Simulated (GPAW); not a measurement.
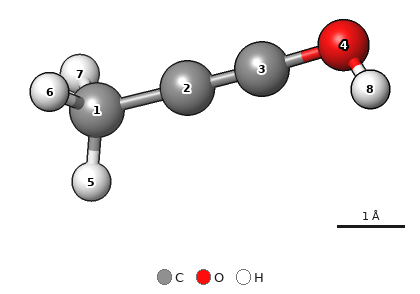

The input geometry (ball-and-stick view, seen at a tilt; atoms are numbered from 1 in the order of the input).

## Atomisation calculation of C₃H₄O

C₃H₄O, SMILES CC#CO, computed with RPBE/plane waves, RKS, scalar-relativistic datasets (GPAW 26.7.0).

The geometry comes from this level: GFN2-xTB.

**Input file (atomise.py)**
```python
from ase import Atoms
from ase.io import read
from gpaw import GPAW, PW

# Structure
mol = read("gs.xyz")
mol.center(vacuum=4.5)

# Calculator
gpaw_calc = GPAW(mode=PW(400), xc="RPBE", maxiter=100, symmetry="off", txt="-")
mol.calc = gpaw_calc

e = mol.get_potential_energy()
e_mol = {"RPBE": e}

# Spin-polarised atoms
e_atom = {}
for symbol in sorted(set(mol.symbols)):
    atom = Atoms(symbol, cell=mol.cell, pbc=mol.pbc)
    atom.center()
    atom.calc = GPAW(mode={"name": "pw", "ecut": 400},
                     xc="RPBE",
                     maxiter=150,
                     symmetry="off",
                     hund=True,
                     txt=f'{symbol}_atom.txt')
    e = atom.get_potential_energy()
    e_atom[symbol] = {"RPBE": e}

atomisation = {xc: sum(e_atom[x][xc] for x in mol.symbols) - e_mol[xc] for xc in e_mol}
for xc, de in atomisation.items():
    print(f'{xc:32} {de:9.3f} eV')
```

**File gs.xyz**
```
8

C     -0.395920     1.250490    -0.522010
C      0.096850    -0.000310     0.018350
C      0.508980    -1.028120     0.472750
O      1.017460    -2.132950     0.968360
H     -1.130140     1.056620    -1.303840
H     -0.863840     1.846160     0.261960
H      0.430200     1.817410    -0.950050
H      0.336410    -2.809290     1.054470
```

Machine: 1 thread of Arm Neoverse V1, 24 GiB of memory available, shared host.

Launched with:
```bash
python3 atomise.py
```

**Log**
```
__  _  _
 | _ |_)|_||  |
 |__||  | ||/\| - 26.7.0

units:  Angstrom and eV
cores:  1
OpenMP: False

Versions:
  Python: 3.12.14
  ASE:    3.29.0
  Numpy:  2.5.5
  Scipy:  1.18.1
  Libxc:  7.0.0

        _gpaw.cpython-312-aarch64-linux-gnu.so

Input parameters:
  mode=PW(ecut=400.0),
  maxiter=100,
  symmetry=Symmetry(point_group=False, time_reversal=False),
  xc=XC(name='RPBE')

Diagonalizing LCAO Hamiltonian
Converting LCAO to pw mode
         .--------------------------.
        /|                          |
       / |                          |
      /  |                          |
     /   |                          |
    /    |                          |
   /     |                          |
  /      |                          |
 *       |                          |
 |       |        H                 |
 |       |         C                |
 |       |        HCOH              |
 |       |       H                  |
 |       |                          |
 |       .--------------------------.
 |      /                          /
 |     /                          /
 |    /                          /
 |   /                          /
 |  /                          /
 | /                          /
 |/                          /
 *--------------------------*

Atoms  # Å, Bohr magnetons
|   | symbol |        x |        y |        z |    initial magnetic moments |
|---|--------|----------|----------|----------|-----------------------------|
| 0 |      C | 5.234220 | 8.559780 | 5.281830 | ( 0.0000,  0.0000,  0.0000) |
| 1 |      C | 5.726990 | 7.308980 | 5.822190 | ( 0.0000,  0.0000,  0.0000) |
| 2 |      C | 6.139120 | 6.281170 | 6.276590 | ( 0.0000,  0.0000,  0.0000) |
| 3 |      O | 6.647600 | 5.176340 | 6.772200 | ( 0.0000,  0.0000,  0.0000) |
| 4 |      H | 4.500000 | 8.365910 | 4.500000 | ( 0.0000,  0.0000,  0.0000) |
| 5 |      H | 4.766300 | 9.155450 | 6.065800 | ( 0.0000,  0.0000,  0.0000) |
| 6 |      H | 6.060340 | 9.126700 | 4.853790 | ( 0.0000,  0.0000,  0.0000) |
| 7 |      H | 5.966550 | 4.500000 | 6.858310 | ( 0.0000,  0.0000,  0.0000) |

Unit cell  # Å
| periodic |         x |         y |         z |   lengths |    angles |
|----------|-----------|-----------|-----------|-----------|-----------|
|       no | 11.147600 |  0.000000 |  0.000000 | 11.147600 | 90.000000 |
|       no |  0.000000 | 13.655450 |  0.000000 | 13.655450 | 90.000000 |
|       no |  0.000000 |  0.000000 | 11.358310 | 11.358310 | 90.000000 |

Number of symmetries: 1
Symmetry operations  # r_c * U_cc + t_c -> r_c
|   | kind |            matrix            |
|---|------|------------------------------|
| 0 |  E   |  1, 0, 0,  0, 1, 0,  0, 0, 1 |

BZ-sampling:
  Number of BZ points: 1
  Number of IBZ points: 1

  Monkhorst-Pack size: [1, 1, 1]
  Monkhorst-Pack shift: [0, 0, 0]

K-points  # in reciprocal-cell coordinates
|   |                                coordinates |     weight |
|---|--------------------------------------------|------------|
| 0 | (  0.00000000,   0.00000000,   0.00000000) | 1.00000000 |

Plane wave coefficients: 15723
Cutoff: 400.0 eV

Spin-components: 1 (collinear spins)
Bands:           18
Projectors:      32
Spin-degeneracy: 2
Datatype:        float64

  Storage: CPU
  Wave functions: 4_528_224 bytes (4_528_224 per core)
  Projectors: 7_547_040 bytes (7_547_040 per core)

Parallelization:
  kpt:    1
  domain: 1
  band:   1

Density:
  Valence electrons: 22.0
  Components: 1
  Grid points: [54 63 54]
  Charge: 0.0  # |e|

Potential:
  Grid points: [54 63 54]

species:
  C:
    name:    Carbon
    Z:       6.0
    valence: 4
    core:    2
    charge:  0.0  # [|e|]
    file:    C.RPBE.gz
    compensation charges:
      type: gauss
      rc: 0.20  # [Å]
      lmax: 2
    cutoffs:
      filter: 1.14  # [Å]
      core: 1.14  # [Å]
    projectors
    | kind |    occ | energy [eV] | rcut [Å] |
    |------|--------|-------------|----------|
    |   2s |  2.000 |     -13.815 |    0.635 |
    |   2p |  2.000 |      -5.254 |    0.635 |
    |    s |        |      13.396 |    0.635 |
    |    p |        |      21.957 |    0.635 |
    |    d |        |       0.000 |    0.635 |

    Using partial waves for C as LCAO basis

  O:
    name:    Oxygen
    Z:       8.0
    valence: 6
    core:    2
    charge:  0.0  # [|e|]
    file:    O.RPBE.gz
    compensation charges:
      type: gauss
      rc: 0.21  # [Å]
      lmax: 2
    cutoffs:
      filter: 1.17  # [Å]
      core: 0.83  # [Å]
    projectors
    | kind |    occ | energy [eV] | rcut [Å] |
    |------|--------|-------------|----------|
    |   2s |  2.000 |     -24.041 |    0.688 |
    |   2p |  4.000 |      -8.984 |    0.598 |
    |    s |        |       3.170 |    0.688 |
    |    p |        |      18.228 |    0.598 |
    |    d |        |       0.000 |    0.619 |

    Using partial waves for O as LCAO basis

  H:
    name:    Hydrogen
    Z:       1.0
    valence: 1
    core:    0
    charge:  0.0  # [|e|]
    file:    H.RPBE.gz
    compensation charges:
      type: gauss
      rc: 0.15  # [Å]
      lmax: 2
    cutoffs:
      filter: 0.85  # [Å]
      core: 0.53  # [Å]
    projectors
    | kind |    occ | energy [eV] | rcut [Å] |
    |------|--------|-------------|----------|
    |   1s |  1.000 |      -6.572 |    0.476 |
    |    s |        |      20.639 |    0.476 |
    |    p |        |       0.000 |    0.476 |

    Using partial waves for H as LCAO basis

Reference energy: -5181.707879  # eV

eigensolver:
  PPCG
  Converge bands: occupied
  niter=2

density mixing:
  MSR1-Mixer
  Pratt-step length: 0.05
  Maximum mixing coefficient: 0.75
  Old densities: 10
  SVD Regularization: 0.005
  Good broyden scale: 1.0
  Trust region scale: 1.0
  Backstep threshold: 4.0
  History deletion threshold: 6.0
  Fourier metric: weight=20.0, sigma=0.015

occupation numbers:
  # Zero width

poisson solver:
  ecut: 3200.0  # eV

xc functional:
  name: RPBE with 2 nearest neighbor stencil

Initialization done in: 1.154 s

convergence criteria:
- Maximum [total energy] change in last 3 cyles: 0.0005 eV / valence electron
- Maximum integral of absolute [dens]ity change: 0.0001 electrons / valence electron
- Maximum integral of absolute [eigenst]ate change: 4e-08 eV^2 / valence electron
maximum number of iterations: 100

SCF iterations
|iter     |     time |      energy | eigst |  dens |
|---------|----------|-------------|-------|-------|
|iter:   1| 00:00:02 |  -47.698759 | +0.68 |       |
|iter:   2| 00:00:03 |  -46.894875 | -1.06 | -0.65 |
|iter:   3| 00:00:04 |  -42.978380 | -0.43 | -0.69 |
|iter:   4| 00:00:06 |  -42.908155 | -1.04 | -1.23 |
|iter:   5| 00:00:07 |  -42.661003 | -1.53 | -1.35 |
|iter:   6| 00:00:08 |  -42.664992 | -2.91 | -1.80 |
|iter:   7| 00:00:09 |  -42.665962c| -3.97 | -2.34 |
|iter:   8| 00:00:10 |  -42.666100c| -4.87 | -2.80 |
|iter:   9| 00:00:12 |  -42.666100c| -5.90 | -3.52 |
|iter:  10| 00:00:13 |  -42.666101c| -6.92 | -3.98 |
|iter:  11| 00:00:14 |  -42.666101c| -7.82c| -4.49c|

Converged in 11 steps
SCF loop duration: 12.685 s (1.153 s/step)
Energy contributions relative to reference atoms: (reference = -5181.707879)

Energy contributions:
  Kinetic:          38.839664
  Coulomb:         -39.937239
  Zero:             -0.078353
  External:          0.000000
  Xc:              -41.490173
  Entropy:           0.000000
  Spinorbit:         0.000000
  ----------------------------
  Free energy:     -42.666101
  Extrapolated:    -42.666101

dipole moment: (-0.263149, -0.127877, -0.015214)  # |e|*Ang

Fermi level: -3.038
Eigenvalues  # (at kpt = [0.000, 0.000, 0.000])
| band index |      eig [eV] | occ [0-2] |
|------------|---------------|-----------|
|          0 |       -27.509 |     2.000 |
|        ... |               |           |
|          3 |       -14.869 |     2.000 |
|          4 |       -11.074 |     2.000 |
|          5 |       -10.605 |     2.000 |
|          6 |       -10.205 |     2.000 |
|          7 |       -10.055 |     2.000 |
|          8 |        -9.495 |     2.000 |
|          9 |        -5.757 |     2.000 |
|         10 |        -5.185 |     2.000 |
|         11 |        -0.891 |     0.000 |
|         12 |        -0.228 |     0.000 |
|         13 |         0.434 |     0.000 |
|         14 |         0.620 |     0.000 |
|         15 |         0.732 |     0.000 |
|         16 |         0.751 |     0.000 |
|         17 |         1.110 |     0.000 |

Gap: 4.295 eV
Transition (v -> c):
  (s=0, k=0, n=10, [0.00, 0.00, 0.00]) -> (s=0, k=0, n=11, [0.00, 0.00, 0.00])
No difference between direct/indirect transitions
vacuum-level: 0.221  # V
RPBE                                34.038 eV
```

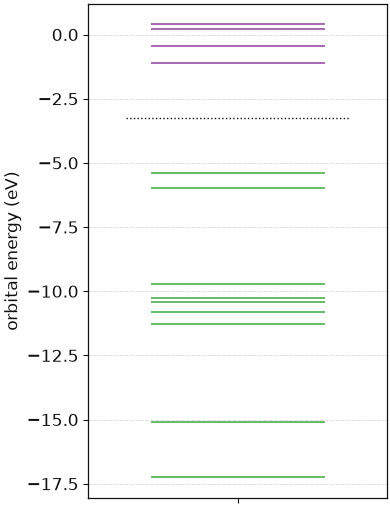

Orbital energies near the frontier; the dotted line parts filled from empty levels, and levels within 0.02 eV of each other stand side by side. Highest filled −5.41 eV, lowest empty −1.11 eV, 4.30 eV apart.

**Summary**

| quantity | value |
| --- | --- |
| outcome | converged |
| energy relative to the program's reference atoms | −42.6661 eV |
| atomisation energy | 34.038 eV |
| HOMO | −5.41 eV |
| LUMO | −1.11 eV |
| dipole moment | 1.41 D |
| wall time | 38 s |
| peak memory | 0.81 GiB |
